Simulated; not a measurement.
**TaAsS: single-point calculation**

TaAsS (3 atoms in the cell), computed with DFT, PBE, plane waves, PAW, no spin polarisation.

The structure was made by a generator, so it may or may not be a known phase. Figures and captions count atoms from 1; the log counts them from 0 in places.

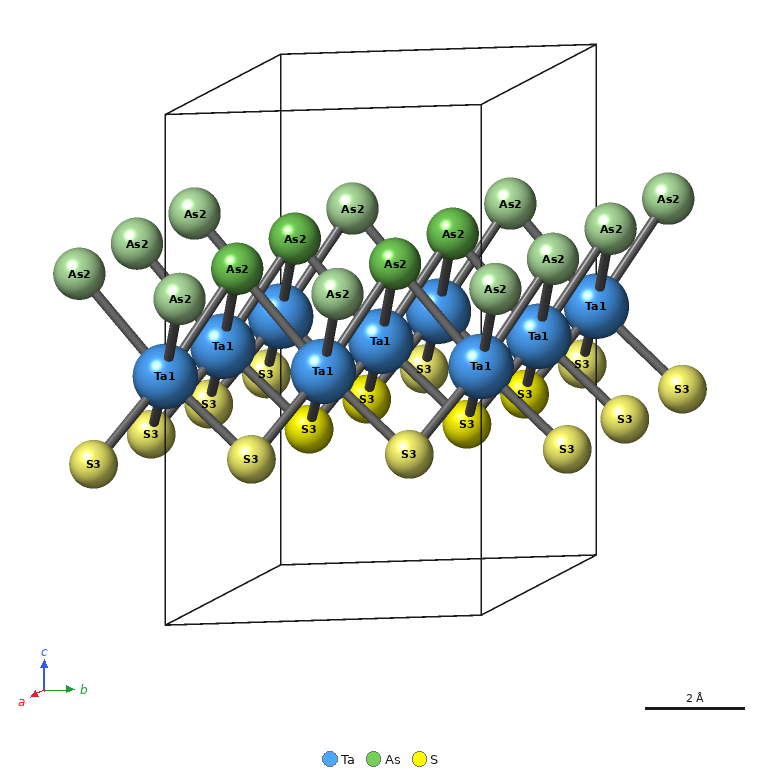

The structure as given in the input (ball-and-stick view of the 2 × 2 repeat of the cell, with the vacuum cut short, seen slightly off an axis; neighbours outside the cell are drawn fainter; atoms are numbered from 1 in the order of the input). Near neighbours in the crystal (not all of them lie inside the picture): Ta has 3 As at 2.72 Å and 3 S at 2.44 Å; As has 3 Ta at 2.72 Å; S has 3 Ta at 2.44 Å.

The input
```yaml
crystal:
  lattice:
    - [3.236135611, -2.8e-09, 0.0]
    - [-1.6180678031, 2.8025756506, 0.0]
    - [0.0, 0.0, 30.20812312]
  atoms:
    - { symbol: Ta, position: [0.0, 0.0, 0.2925071504] }
    - { symbol: As, position: [0.6666666667, 0.3333333333, 0.3581701015] }
    - { symbol: S, position: [0.3333333333, 0.6666666667, 0.2403413603] }
  periodic: [true, true, false]
basis:
  ecutwfc: 420
kpoints:
  mp_grid: { grid: [18, 18, 1] }
hamiltonian:
  xc: pbe
scf:
  occupations: { method: gaussian, width: 0.1 }
  algorithm: direct_min
  lower_state_search: light
output:
  forces: true
  eigenvalues: true
  stress: true
```

Launch command:
```bash
dft run input.yaml --threads 1 --pin off --max-ram 2048MiB --backend cpu --events-out ev --progress --plain --runs-dir out
```

Output
```
Engine: dft, aarch64-unknown-linux-gnu
Pseudopotentials: kind: paw
Pseudopotential: Ta, paw, valence charge 13, recommended cutoff 420 eV (normal), Ta.paw
Pseudopotential: As, paw, valence charge 15, recommended cutoff 420 eV (normal), As.paw
Pseudopotential: S, paw, valence charge 6, recommended cutoff 420 eV (normal), S.paw
Functional definition: PBE
  parameter kappa = 0.804
  parameter beta = 0.06672455060314922
  exchange = pbe_x(kappa = kappa, mu = beta*pi^2/3)
  correlation = pbe_c(beta = beta)
Crystal: 3 atoms, lattice volume = 273.973 Å³
Basis set: ecut = 420 eV, 5453 PW (Γ), exchange–correlation on 48×48×432 points (8 copies of the dense FFT grid, shifted against one another)
Bands: 21, of which v1, the nominal top of the filled ones, is band 17 counted from 1 (16 counted from 0)
Symmetry: 6 space group operations
Space group: P3m1 (ITA 156), of the structure as read, at distance tolerance 6.5e-5 Å
k-points: 37 of 324 (time reversal used)
Non-local potential: Ta, projectors of the file, l = 0: 3, l = 1: 2, l = 2: 2, l = 3: 1
Non-local potential: As, projectors of the file, l = 0: 2, l = 1: 2, l = 2: 3, l = 3: 1
Non-local potential: S, projectors of the file, l = 0: 2, l = 1: 2, l = 2: 2
PAW form: soft (Blöchl's): semilocal exchange-correlation on the pseudo side does not see the compensation charge
PAW one-centre angular grid: Ta, 590 points (default); XC on 64 Gauss nodes
PAW one-centre angular grid: As, 590 points (default); XC on 64 Gauss nodes
PAW one-centre angular grid: S, 110 points (default); XC on 64 Gauss nodes
Initial density: superposition of atomic densities (neutral atoms: chi_scale 0, normalization atom), corrected by the library's trained network
Initial wavefunctions: pseudopotential atomic-orbital guess
Functional: x = pbe(κ = 0.804, μ = 0.2195149727645171), c = pbe(β = 0.06672455060314922)
SCF iter   1: F=—  HF=-15692.110878 eV  |F-HF|=—  |Δ(HF+E_count)|=         —  Δρ=2.77e-3  dr2=4.74e-2  ethr=1.77e-3  ⟨swp⟩=8.6  Hψ=3469  notcnv=2
preconditioner: auto → LDOS  [metal: Δε(μ)=0.093 eV  Ē_g=7.794 eV  σ=0.100 eV  W_gap=0.47  n_scr=18 (ndim 8)  ℏωp=9.0 eV  f_vac=0.753  D(μ)=2.11/eV (n_scr^D=10)  β→1.0]
SCF iter   2: F=—  HF=-15692.114557 eV  |F-HF|=—  |Δ(HF+E_count)|=   3.68e-3  Δρ=1.75e-3  dr2=2.48e-2  ethr=1.39e-4  ⟨swp⟩=4.5  Hψ=2364  notcnv=0  defer=8
SCF iter   3: F=—  HF=-15692.108743 eV  |F-HF|=—  |Δ(HF+E_count)|=   5.81e-3  Δρ=4.20e-4  dr2=4.19e-3  ethr=7.31e-5  ⟨swp⟩=3.5  Hψ=1689  notcnv=0  defer=6
iter 4 solved again at ethr=5.15e-7 eV; its pass at ethr=1.23e-5 eV (dr2=1.75e-4 eV) is discarded
SCF iter   4: F=—  HF=-15692.108126 eV  |F-HF|=—  |Δ(HF+E_count)|=   6.17e-4  Δρ=1.53e-4  dr2=2.77e-4  ethr=5.15e-7  ⟨swp⟩=4.8  Hψ=3475  notcnv=0  defer=1
eigensolver tolerance schedule calibrated: the retry pair's looser diagonalisation under-reported the residual by θ = 0.37 (0.27/decade); ethr = c·dr2/N_el runs at the constant in force after the calibration composes with the one it found (an armed cap, an earlier calibration), c = 1.4e-2
SCF iter   5: F=—  HF=-15692.108095 eV  |F-HF|=—  |Δ(HF+E_count)|=   3.15e-5  Δρ=6.28e-5  dr2=8.25e-5  ethr=1.15e-7  ⟨swp⟩=4.0  Hψ=2175  notcnv=0  defer=1
SCF iter   6: F=—  HF=-15692.108080 eV  |F-HF|=—  |Δ(HF+E_count)|=   1.41e-5  Δρ=1.23e-5  dr2=1.86e-6  ethr=3.42e-8  ⟨swp⟩=3.7  Hψ=1696  notcnv=0  defer=1
SCF iter   7: F=—  HF=-15692.108080 eV  |F-HF|=—  |Δ(HF+E_count)|=   2.58e-7  Δρ=2.84e-6  dr2=5.52e-8  ethr=7.71e-10  ⟨swp⟩=4.2  Hψ=2305  notcnv=0
SCF iter   8: F=-15692.108080 eV  HF=-15692.108080 eV  |F-HF|=1.73e-9  |Δ(HF+E_count)|=   9.34e-9  Δρ=5.72e-7  dr2=1.35e-9  ethr=2.29e-11  ⟨swp⟩=4.2  Hψ=2359  notcnv=0
the search or the solves at the SCF's close seem to have found levels that the self-consistency loop had missed (the run counts 3). By its estimate they hold under 1e-12 electrons; where the run keeps them, the occupations were computed again with them
SCF 1 converged in 8 iterations: F = -15692.108080 eV  dr2 = 1.35e-9
  Residual-converged pass: ⟨swp⟩=4.0  Hψ=1651  notcnv=0  max |occ|·‖R‖ = 6.4e-6 eV (tolerance 6.7e-6 eV)  dr2=1.44e-9  dr2_onsite=7.95e-10  max |Δocc| = 2.5e-10
  greatest PAW one-centre occupation: 0.999 electrons in one spin orbital (limit 2), on the Ta atom at site 0 (counted from 0), in its partial waves of l = 0
SCF converged after 8 iterations
Stability not checked: this state was not tested for a lower state beside it, because a direct minimisation reached the state, and no test of it is asked (direct_minimisation; see scf.lower_state_search)
Free energy (F): -15692.108080 eV
Harris-Foulkes:  -15692.108080 eV  (|F-HF|=1.73e-9)
Internal energy: -15692.096640 eV  (E = F + TS)
E sigma→0 (E₀):  -15692.102360 eV
Entropy (-TS):   -0.011441 eV (-3.814 meV/atom)
Fermi energy:    -4.820210 eV
--- Per-component energies (eV) ---
  E_band       = -958.082599
  E_kinetic    = 575.124585
  E_local      = -70527.909927  (includes V_loc(G=0)·N_el)
  E_nonlocal   = -628.000686
  E_hartree    = 34939.144353
  E_xc         = -394.713978
  E_vxc        = -370.525228  (∫ρ·V_xc dr)
  E_paw        = -10831.519908  (= ΣΔE_a)
  E_vpaw       = 114.939454  (= ΣTr[D̂ρ^β])
  E_aug_tail   = 0.000160  (compensation charges beyond the density's cutoff)
  E_ewald      = 31175.778761
  E_smearing   = -0.011441  (= −TS)
  E_closure    = 0.000000  (closes the sum)
  Σ components = -15692.108080   (vs F -15692.108080, Δ=0.00e0)
--- Forces (eV/Å), atoms counted from 1 ---
  atom   1  Ta    -0.00000000    -0.00000000    -0.00031646
  atom   2  As     0.00000000    -0.00000000    -0.00099264
  atom   3  S      0.00000000     0.00000000     0.00129254
  max |Σ_I F_I| component: 1.66e-5 eV/Å
--- 2D stress c σ (N/m, compression-positive) ---
        0.000005      -0.000000       0.000000
       -0.000000       0.000005       0.000000
        0.000000       0.000000       0.000000
  P = ½ c Tr σ = 0.0000 N/m
--- Band table (eV; the first three rows and the last of 37) ---
  k-point 0: bands = ["-73.2836", "-40.6380", "-40.6380", "-40.5337", "-40.5337", "-40.4989", "-39.7739", "-39.6858", "-39.6858", "-19.4247", "-17.1786", "-11.1967", "-7.6107", "-7.6107", "-7.5268", "-5.2078", "-4.2791", "-4.2791", "-3.0213", "-3.0213", "-0.7924"]
  k-point 1: bands = ["-73.2830", "-40.6382", "-40.6375", "-40.5342", "-40.5338", "-40.4988", "-39.7712", "-39.6977", "-39.6885", "-19.3834", "-17.1408", "-11.1288", "-7.9967", "-7.5976", "-7.2334", "-5.2236", "-4.4837", "-4.3852", "-3.0614", "-2.9091", "-0.7382"]
  k-point 2: bands = ["-73.2812", "-40.6385", "-40.6361", "-40.5359", "-40.5343", "-40.4983", "-39.7636", "-39.7318", "-39.6962", "-19.2636", "-17.0274", "-10.9310", "-8.4694", "-7.5711", "-7.0427", "-5.4028", "-4.8651", "-4.5862", "-3.1718", "-2.6931", "-1.0342"]
  k-point 36: bands = ["-73.2605", "-40.6333", "-40.6280", "-40.5480", "-40.5466", "-40.4949", "-39.9559", "-39.9470", "-39.6732", "-17.7458", "-14.6490", "-10.3583", "-10.0658", "-9.0902", "-8.5340", "-8.0300", "-7.1891", "-3.7297", "-3.3245", "-2.3785", "-0.3403"]
```

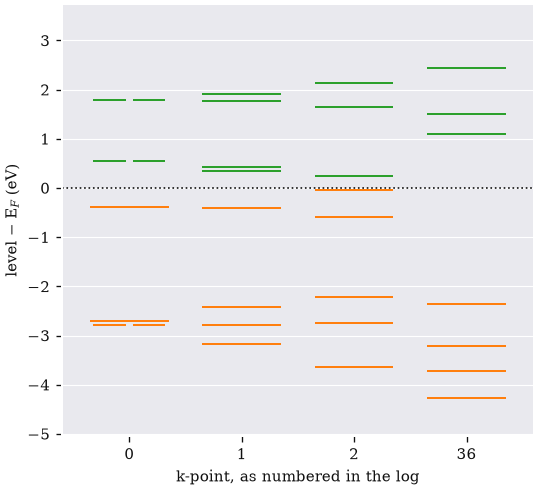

Kohn–Sham levels near the Fermi level (dotted) at the few k-points that the log prints; levels within 0.02 eV of each other stand side by side. The system is metallic on the full mesh.

Summary

```tsv
quantity	value
outcome	converged
electrons treated	34
free energy	−15692.1081 eV
Fermi energy	−4.820 eV
gap on the k-point mesh	none (metallic)
largest force (length of the vector)	0.001 eV/Å
hardware	1 thread of Arm Neoverse V1, 24 GiB of memory available, shared host
wall time	69 s
peak memory	0.66 GiB
```

Notes

Settings chosen away from the usual ones: scf.algorithm set to direct_min; scf.lower_state_search set to light. Spin–orbit coupling is left out, which matters for Ta.
